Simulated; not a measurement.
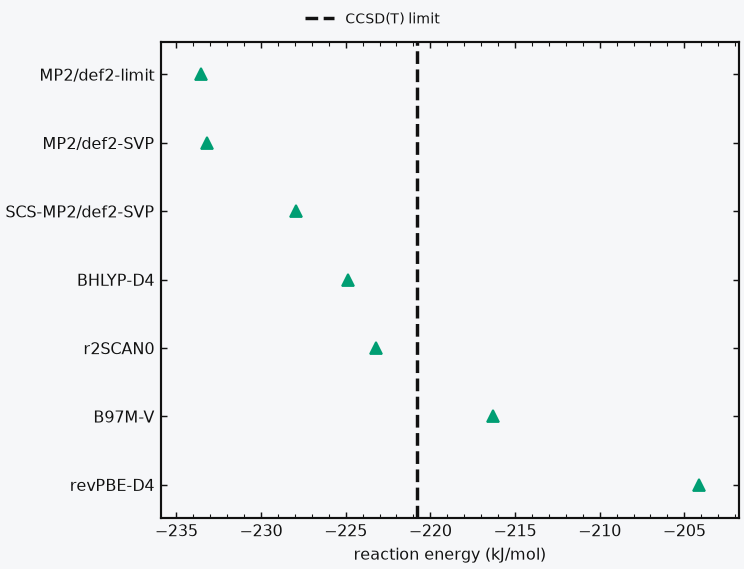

Electronic reaction energy of CH₆BFOSi (FCOB[SiH3]) + C₃H₁₀OSi (CC(C)O[SiH3]) → CH₆BFO₂Si (FCOBO[SiH3]) + C₃H₁₀Si (CC(C)[SiH3]) (SMILES in brackets) at several levels (functionals in def2-TZVPP unless a basis is named), isolated molecules at PBE0-D4 triple-zeta geometries, minima by their frequencies, no zero-point or thermal terms. The line is frozen-core CCSD(T) at the basis limit (MP2 extrapolated from triple and quadruple zeta, plus CCSD(T) less MP2 in a smaller set). No dispersion term is added to r2SCAN0. The distance of MP2/def2-SVP and SCS-MP2/def2-SVP to the limit includes basis error.

**What do zero-point energy and temperature add?**

Zero-point change 2.2 kJ/mol; at 298.15 K and 1 bar the CCSD(T) limit plus thermal terms gives an enthalpy of reaction of −219.0 and a free energy of −215.6 kJ/mol (harmonic PBE0-D4 modes, ideal gas).

**Which level comes closest to the line (CCSD(T) limit), and which misses most?**

Closest r2SCAN0 (−223.2 kJ/mol), against −220.8 kJ/mol; farthest revPBE-D4 (−204.1 kJ/mol).

Caveats: one conformer of each flexible molecule.
